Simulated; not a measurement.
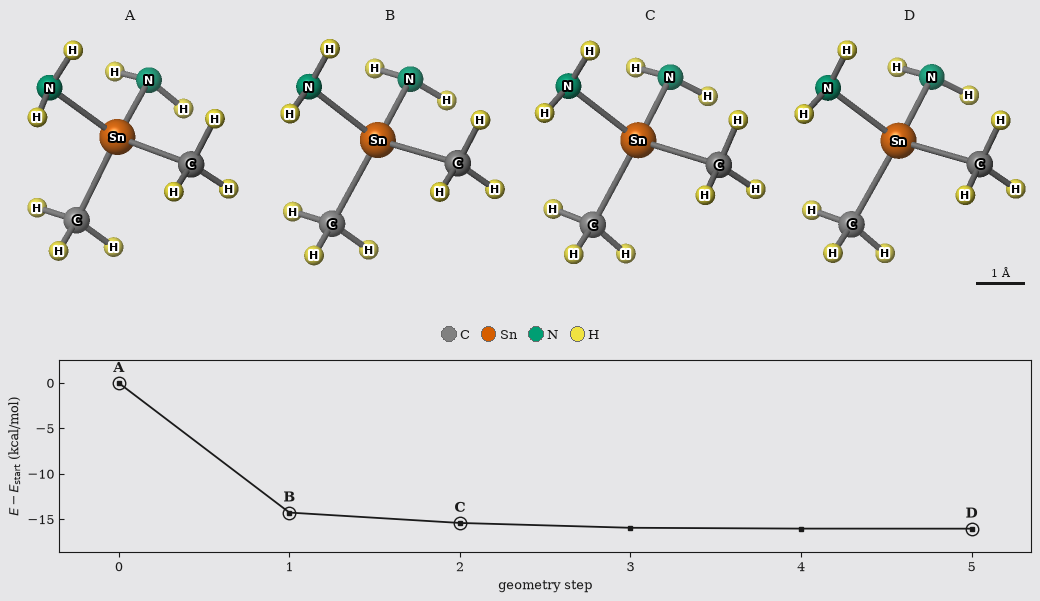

Frames of a relaxation of C₂H₁₀N₂Sn (coarse preliminary run), marked on the history of the run. The picture is a ball-and-stick view, seen from a free direction.

The start comes from a force field.

All numbers below come from RKS PBE-D4/def2-SVP. Set-up: force threshold 0.03 eV/Å; at most 200 steps.

What happens along the run?

The energy falls by 16.0 kcal/mol in 5 geometry steps. The largest force component goes from 6.9 to 0.02 eV/Å. An H atom moves most after the best rigid fit: 0.37 Å. Largest moves by element: H 0.37 Å, N 0.20 Å, C 0.19 Å, Sn 0.08 Å. Among the contacts that change: H–N 0.925 → 1.029 Å, C–Sn 2.096 → 2.176 Å, C–H 1.185 → 1.107 Å, C–Sn 2.120 → 2.176 Å. Bond angles that change, for instance: N–Sn–N 108.9° → 100.8°, C–Sn–N 108.9° → 116.6°, C–Sn–N 112.1° → 105.2°. Cost: 9 s on 4 threads of Arm Neoverse V2, with other jobs on the host. From step 0 to 1: H atoms move most (0.19 Å), energy −14.3 kcal/mol. From step 1 to 2: an H atom moves most (0.18 Å), energy −1.14 kcal/mol. From step 2 to 5: an H atom moves most (0.08 Å), energy −0.63 kcal/mol.

| step | E − E(0), kcal/mol | largest force component, eV/Å |
| --- | --- | --- |
| 0 | 0.00 | 6.8567 |
| 1 | -14.25 | 1.2719 |
| 2 | -15.40 | 0.4748 |
| 3 | -15.93 | 0.2270 |
| 4 | -16.02 | 0.0470 |
| 5 | -16.02 | 0.0205 |
